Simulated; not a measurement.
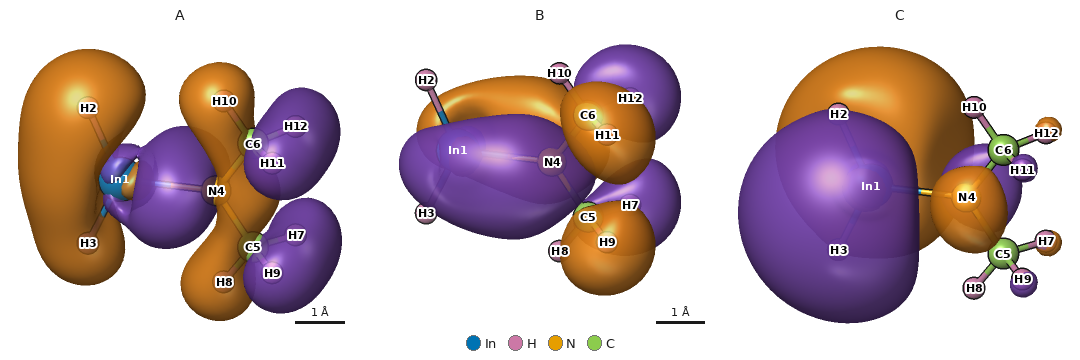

C₂H₈InN (InH2(NMe2)). Three frontier orbitals at ±0.05 Å⁻³ᐟ² (orange and purple are the two phases), in no order.

Geometry: B3LYP-D4/def2-SVP; core potentials replace the inner electrons of In.

Theory: RKS PBE0-D4/def2-TZVP.

Input file:

```
crystal:
  periodic: [false, false, false]
  atoms:
    - {symbol: In, position_ang: [0.957858, 1.830064, -0.107489]}
    - {symbol: H, position_ang: [2.153633, 1.916930, -1.346606]}
    - {symbol: H, position_ang: [0.408171, 2.972603, 1.061018]}
    - {symbol: N, position_ang: [0.002874, 0.017817, -0.005827]}
    - {symbol: C, position_ang: [-1.027630, -0.286288, 0.960329]}
    - {symbol: C, position_ang: [0.305135, -1.092315, -0.879989]}
    - {symbol: H, position_ang: [-1.980844, -0.583016, 0.472414]}
    - {symbol: H, position_ang: [-1.242196, 0.583220, 1.601710]}
    - {symbol: H, position_ang: [-0.741537, -1.128627, 1.626388]}
    - {symbol: H, position_ang: [1.084711, -0.823965, -1.610533]}
    - {symbol: H, position_ang: [0.666647, -1.980732, -0.318709]}
    - {symbol: H, position_ang: [-0.586821, -1.425691, -1.452705]}
basis:
  gaussian: {orbitals: def2-TZVP, initial_orbitals: start.molden}
hamiltonian: {xc: pbe0, dispersion: d4}
scf: {omitted_lower_state_checks: [starts]}
output: {orbitals: {seedname: orbitals}}
```

Command:

```sh
dft run in.yaml --threads 4 --pin off --events-out ev --progress --plain --max-ram 3916MiB
```

**Order the three orbitals by energy and name them.**

A is the HOMO−1 (−8.33 eV). It lies mainly on N4 (about 35 %), In1 (about 20 %), C5 (about 10 %), C6 (about 10 %), H2 (about 5 %) and H3 (about 5 %). B is the HOMO (−5.89 eV). It lies mainly on N4 (about 55 %), In1 (about 15 %), C5 (about 10 %) and C6 (about 10 %). C is the LUMO (−1.25 eV). It lies mainly on In1 (about 80 %) and N4 (about 10 %).

**What is the HOMO–LUMO gap?**

4.64 eV between the orbital energies.

Timing: the PBE0-D4/def2-TZVP single point behind this (12 atoms in its input) took 2.5 s of wall time on 4 threads of Arm Neoverse V2. The host was shared with other jobs. The program was a development build.
